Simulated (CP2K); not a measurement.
**C2H2FGaOS (SMILES O=[C]1C[S][Ga]1[F]) at PM6**

Aim: the vertical electron affinity of C2H2FGaOS at PM6, from 2 runs. 

The calculation is run with CP2K 2026.2.

## 1. Starting point

C2H2FGaOS: 8 atoms, total charge 0, spin state singlet. SMILES: `O=[C]1C[S][Ga]1[F]`. The shape comes from GFN2-xTB, which is rough for such elements, and wasn't checked as a minimum.

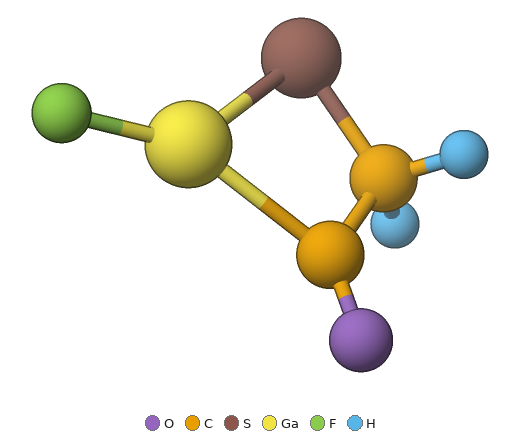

Viewed from a chosen angle; oxygen purple, carbon amber, sulfur brown, gallium yellow, fluorine green, hydrogen blue.

## 2. Energy and gradient at PM6

mol.inp reads:

```
&GLOBAL
  PROJECT_NAME mol
  RUN_TYPE ENERGY_FORCE
  PRINT_LEVEL MEDIUM
&END GLOBAL

&FORCE_EVAL
  METHOD QUICKSTEP
  &DFT
    &QS
      METHOD PM6
      EPS_DEFAULT 1.0E-10
      &SE
        &COULOMB
          CUTOFF [angstrom] 50
          RC_RANGE [angstrom] 0
        &END COULOMB
        &EXCHANGE
          CUTOFF [angstrom] 50
          RC_RANGE [angstrom] 0
        &END EXCHANGE
      &END SE
    &END QS
    &POISSON
      PERIODIC NONE
      POISSON_SOLVER ANALYTIC
    &END POISSON
    &SCF
      SCF_GUESS ATOMIC
      EPS_SCF 1.0E-07
      MAX_SCF 80
      ADDED_MOS 2
      &DIAGONALIZATION
        ALGORITHM STANDARD
      &END DIAGONALIZATION
      &MIXING
        METHOD DIRECT_P_MIXING
        ALPHA 0.4
      &END MIXING
    &END SCF
    # extra output
    &PRINT
      &MOMENTS
        PERIODIC F
        REFERENCE COM
        MAX_MOMENT 1
      &END MOMENTS
      &MO ON
        ENERGIES T
        OCCUPATION_NUMBERS T
        NDIGITS 6
        &EACH
          QS_SCF 0
        &END EACH
        ADD_LAST NUMERIC
      &END MO
      &HIRSHFELD OFF
      &END HIRSHFELD
    &END PRINT
  &END DFT
  &SUBSYS
    &CELL
      ABC 18.9 20.9 19.5
      PERIODIC NONE
    &END CELL
    &COORD
      UNIT bohr
      O      1.6622220     0.4495847     3.6972492
      C      0.7368798     0.3037546     1.6842373
      C      0.6531838    -1.9408243    -0.1220763
      S     -1.0837390    -1.2247504    -2.9581962
      Ga    -1.4559395     2.7198639    -0.9208824
      F     -2.8812276     5.6639249    -1.6528301
      H     -0.2283545    -3.5230920     0.8653245
      H      2.5969939    -2.4484614    -0.5928638
    &END COORD
    &TOPOLOGY
      &CENTER_COORDINATES
      &END CENTER_COORDINATES
    &END TOPOLOGY
  &END SUBSYS
  # extra output
  &PRINT
    &FORCES ON
    &END FORCES
  &END PRINT
&END FORCE_EVAL
```

On the command line:

```sh
$ OMP_NUM_THREADS=1 cp2k.psmp -i mol.inp -o mol.out
```

What it wrote:

```text
CP2K| version string:                                       CP2K version 2026.2
 CP2K| Input file name                                                   mol.inp

 GLOBAL| Basis set file name                                           BASIS_SET
 GLOBAL| Potential file name                                           POTENTIAL
 GLOBAL| Coordinate file name                                      __STD_INPUT__
 GLOBAL| Method name                                                        CP2K
 GLOBAL| Project name                                                        mol
 GLOBAL| Run type                                                   ENERGY_FORCE
 GLOBAL| FFT library                                                       FFTW3
 GLOBAL| Diagonalization library                                       ScaLAPACK
 GLOBAL| Global print level                                               MEDIUM
 GLOBAL| Total number of message passing processes                             1
 GLOBAL| Number of threads for this process                                    1
 GLOBAL| CPU model name                                                  UNKNOWN

 CELL| Volume [angstrom^3]:                                          7702.695000
 CELL| Vector a [angstrom]:      18.900     0.000     0.000   |a| =    18.900000
 CELL| Vector b [angstrom]:       0.000    20.900     0.000   |b| =    20.900000
 CELL| Vector c [angstrom]:       0.000     0.000    19.500   |c| =    19.500000
 CELL| Angle (b,c), alpha [degree]:                                    90.000000
 CELL| Angle (a,c), beta  [degree]:                                    90.000000
 CELL| Angle (a,b), gamma [degree]:                                    90.000000
 CELL| Numerically orthorhombic:                                             YES
 CELL| Periodicity                                                          NONE

 GENERATE|  Preliminary Number of Bonds generated:                             0
 GENERATE|  Achieved consistency in connectivity generation.

                                   2008 - 2015

 SEMIEMPIRICAL|                             Coulomb Integral cutoff/taper values
 SEMIEMPIRICAL| Cutoff [a.u.]                                             94.486
 SEMIEMPIRICAL| Taper  [a.u.]                                             94.486
 SEMIEMPIRICAL| Range  [a.u.]                                              0.000

 SEMIEMPIRICAL|                            Exchange Integral cutoff/taper values
 SEMIEMPIRICAL| Cutoff [a.u.]                                             94.486
 SEMIEMPIRICAL| Taper  [a.u.]                                             94.486
 SEMIEMPIRICAL| Range  [a.u.]                                              0.000

 ATOMIC KIND INFORMATION

  1. Atomic kind: O                                     Number of atoms:       1

     Orbital Basis Set                                             Oxygen_STO-6G

       Number of orbital shell sets:                                           2
       Number of orbital shells:                                               2
       Number of primitive Cartesian functions:                               12
       Number of Cartesian basis functions:                                    4
       Number of spherical basis functions:                                    4
       Norm type:                                                              2

     AE Potential information for                                         Oxygen
       Gaussian exponent of the core charge distribution:               3.753049
       Electronic configuration (s p d ...):                       2   4   0   0

  2. Atomic kind: C                                     Number of atoms:       2

     Orbital Basis Set                                             Carbon_STO-6G

       Number of orbital shell sets:                                           2
       Number of orbital shells:                                               2
       Number of primitive Cartesian functions:                               12
       Number of Cartesian basis functions:                                    4
       Number of spherical basis functions:                                    4
       Norm type:                                                              2

     AE Potential information for                                         Carbon
       Gaussian exponent of the core charge distribution:               3.373250
       Electronic configuration (s p d ...):                       2   2   0   0

  3. Atomic kind: S                                     Number of atoms:       1

     Orbital Basis Set                                             Sulfur_STO-6G

       Number of orbital shell sets:                                           3
       Number of orbital shells:                                               3
       Number of primitive Cartesian functions:                               18
       Number of Cartesian basis functions:                                   10
       Number of spherical basis functions:                                    9
       Norm type:                                                              2

     AE Potential information for                                         Sulfur
       Gaussian exponent of the core charge distribution:               1.922338
       Electronic configuration (s p d ...):                       2   4   0   0

  4. Atomic kind: Ga                                    Number of atoms:       1

     Orbital Basis Set                                            Gallium_STO-6G

[... 107 lines left out ...]
  Step     Update method      Time    Convergence         Total energy    Change
  ------------------------------------------------------------------------------
     1 P_Mix/Diag. 0.40E+00    0.0     0.94246306       -40.5288603463 -4.05E+01
     2 P_Mix/Diag. 0.40E+00    0.0     0.45616880       -42.5875233318 -2.06E+00
     3 P_Mix/Diag. 0.40E+00    0.0     0.28113092       -44.0496768593 -1.46E+00
     4 P_Mix/Diag. 0.40E+00    0.0     0.17286964       -45.0198540647 -9.70E-01
     5 P_Mix/Diag. 0.40E+00    0.0     0.10882059       -45.6393974898 -6.20E-01
     6 P_Mix/Diag. 0.40E+00    0.0     0.07272039       -46.0264803710 -3.87E-01
     7 DIIS/Diag.  0.11E-01    0.0     0.16024246       -46.2652853844 -2.39E-01
     8 P_Mix/Diag. 0.40E+00    0.0     0.00589268       -46.6403977943 -3.75E-01
     9 DIIS/Diag.  0.71E-03    0.0     0.00892768       -46.6404404589 -4.27E-05
    10 DIIS/Diag.  0.10E-02    0.0     0.00362743       -46.6405936529 -1.53E-04
    11 DIIS/Diag.  0.16E-02    0.0     0.00169599       -46.6405454749  4.82E-05
    12 DIIS/Diag.  0.16E-02    0.0     0.00344758       -46.6405662646 -2.08E-05
    13 DIIS/Diag.  0.20E-02    0.0     0.01499115       -46.6405097060  5.66E-05
    14 DIIS/Diag.  0.21E-03    0.0     0.00090449       -46.6406446545 -1.35E-04
    15 DIIS/Diag.  0.15E-03    0.0     0.00121508       -46.6406457246 -1.07E-06
    16 DIIS/Diag.  0.56E-04    0.0     0.00036648       -46.6406463569 -6.32E-07
    17 DIIS/Diag.  0.20E-04    0.0     0.00016217       -46.6406464092 -5.23E-08
    18 DIIS/Diag.  0.56E-05    0.0     0.00003174       -46.6406464172 -8.01E-09
    19 DIIS/Diag.  0.22E-05    0.0     0.00000928       -46.6406464179 -6.73E-10
    20 DIIS/Diag.  0.94E-06    0.0     0.00000423       -46.6406464179 -8.36E-11
    21 DIIS/Diag.  0.38E-06    0.0     0.00000148       -46.6406464180 -2.10E-11
    22 DIIS/Diag.  0.23E-06    0.0     0.00000059       -46.6406464180 -4.61E-12
    23 DIIS/Diag.  0.18E-06    0.0     0.00000036       -46.6406464180 -8.46E-13
    24 DIIS/Diag.  0.15E-06    0.0     0.00000037       -46.6406464180 -3.20E-13
    25 DIIS/Diag.  0.13E-06    0.0     0.00000024       -46.6406464180 -3.91E-13
    26 DIIS/Diag.  0.14E-06    0.0     0.00000024       -46.6406464180  1.14E-13
    27 DIIS/Diag.  0.13E-06    0.0     0.00000017       -46.6406464180 -1.85E-13
    28 DIIS/Diag.  0.11E-06    0.0     0.00000013       -46.6406464180 -7.11E-14
    29 DIIS/Diag.  0.11E-06    0.0     0.00000008       -46.6406464180 -4.97E-14

  *** SCF run converged in    29 steps ***

  Core-core repulsion energy [eV]:                           2100.90995292419984
  Core Hamiltonian energy [eV]:                             -2071.29396748228464
  Two-electron integral energy [eV]:                        -2597.54503687860961
  Electronic energy [eV]:                                   -3370.06648592158945

  Total energy [eV]:                                        -1269.15653299738983

  Atomic reference energy [eV]:                              1265.56846946269093
  Heat of formation [kcal/mol]:                               -82.74271732150848

 MO| EIGENVALUES AND OCCUPATION NUMBERS
 MO|
 MO|  Index      Eigenvalue [a.u.]        Eigenvalue [eV]             Occupation
 MO|      1              -1.466020             -39.892431               2.000000
 MO|      2              -1.250917             -34.039186               2.000000
 MO|      3              -1.113582             -30.302110               2.000000
[... 14 lines of this table left out ...]
 MO|     18              -0.041772              -1.136674               0.000000
 MO| Sum:                                                              32.000000
 MO| E(Fermi):           -0.352035 a.u.         -9.579363 eV
 MO| Band gap:            0.279529 a.u.          7.606366 eV

 POPULATION ANALYSIS

  # Atom   Element   Kind        Atomic population                    Net charge
       1      O         1                 6.317244                     -0.317244
       2      C         2                 3.519308                      0.480692
       3      C         2                 4.433823                     -0.433823
[... 4 lines of this table left out ...]
       8      H         6                 0.797370                      0.202630
 # Total charge                          32.000000                     -0.000000

 SE_DIPOLE| Dipole type                                             non-periodic
 SE_DIPOLE| Moment [a.u.]          -0.48665822       0.87229964      -0.29840803
 SE_DIPOLE| Moment [Debye]         -1.23696169       2.21716432      -0.75847750
 SE_DIPOLE| Derivative [a.u.]       0.00000000       0.00000000       0.00000000

 ENERGY| Total FORCE_EVAL ( QS ) energy [hartree]            -46.640646417973365

 FORCES| Atomic forces [hartree/bohr]
 FORCES|   Atom     x               y               z               |f|
 FORCES|      1 -4.80162733E-03  1.02652035E-02 -3.04569843E-03   1.17348331E-02
 FORCES|      2 -1.67397677E-02  8.53963540E-03 -2.50867899E-02   3.13447320E-02
 FORCES|      3 -3.73867004E-03  1.05916949E-02 -4.27366868E-04   1.12402979E-02
[... 5 lines of this table left out ...]
 FORCES| Sum     3.88578059E-16  2.77555756E-16  8.32667268E-16
 FORCES| Total atomic force                                       9.59877537E-16

 MEMORY| Estimated peak process memory [MiB]                                 139

 -------------------------------------------------------------------------------
 ----                             MULTIGRID INFO                            ----
 -------------------------------------------------------------------------------
 total grid count     :          5256              cutoff [a.u.]            1.00

 -------------------------------------------------------------------------------
 -                                                                             -
 -                                T I M I N G                                  -
 -                                                                             -
 -------------------------------------------------------------------------------
 SUBROUTINE                       CALLS  ASD         SELF TIME        TOTAL TIME
                                MAXIMUM       AVERAGE  MAXIMUM  AVERAGE  MAXIMUM
 CP2K                                 1  1.0    0.003    0.003    0.054    0.054
 qs_forces                            1  2.0    0.000    0.000    0.046    0.046
 qs_energies                          1  3.0    0.000    0.000    0.044    0.044
 scf_env_do_scf                       1  4.0    0.000    0.000    0.042    0.042
 scf_env_do_scf_inner_loop           29  5.0    0.001    0.001    0.042    0.042
 qs_scf_new_mos                      29  6.0    0.000    0.000    0.029    0.029
 calculate_dm_sparse                 29  7.0    0.000    0.000    0.017    0.017
 cp_dbcsr_plus_fm_fm_t               29  8.0    0.000    0.000    0.017    0.017
 dbcsr_multiply_generic              29  9.0    0.001    0.001    0.013    0.013
 rebuild_ks_matrix                   30  6.9    0.000    0.000    0.010    0.010
 build_se_fock_matrix                30  7.9    0.000    0.000    0.010    0.010
 qs_ks_update_qs_env                 29  6.0    0.000    0.000    0.010    0.010
 build_fock_matrix_coulomb           30  8.9    0.002    0.002    0.007    0.007
 make_m2s                            58 10.0    0.000    0.000    0.006    0.006
 eigensolver_simple                  29  7.0    0.001    0.001    0.005    0.005
 -------------------------------------------------------------------------------

 -------------------------------------------------------------------------------
```

It took 0.28 s on 1 thread of Arm Neoverse V1, shared host.

[end of part 1 of 2]
